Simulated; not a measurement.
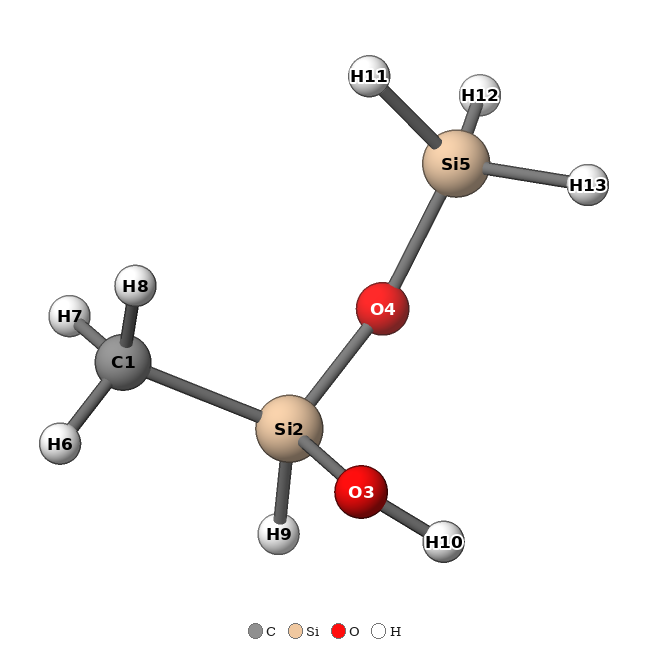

Atoms carry their numbers in the input. Computed geometry: PBE0-D4/def2-TZVP optimisation. No frequency run is at hand to confirm it as a minimum.

> What is the geometry at Si5?

Si5 has 4 neighbours (O4 at 1.63, H11 at 1.49, H12 at 1.48, H13 at 1.49 Å); the arrangement is tetrahedral.

> What is the geometry at C1?

C1 has 4 neighbours (Si2 at 1.85, H6 at 1.09, H7 at 1.09, H8 at 1.09 Å); the arrangement is tetrahedral.

> What is the geometry at Si2?

Si2 has 4 neighbours (C1 at 1.85, O3 at 1.64, O4 at 1.64, H9 at 1.48 Å); the arrangement is tetrahedral.

> Describe the coordination of atom 3.

O3 has 2 neighbours (Si2 at 1.64, H10 at 0.96 Å); the arrangement is bent.

> What is the dihedral angle C1–Si2–O4–Si5?

61° in size, that is gauche.

Run time: the PBE0-D4/def2-TZVP relaxation behind this (13 atoms in its input) took 52 s on one NVIDIA H100 GPU, with 2 threads of AMD EPYC 7R13. The host and GPU were shared, and the program was a development build.
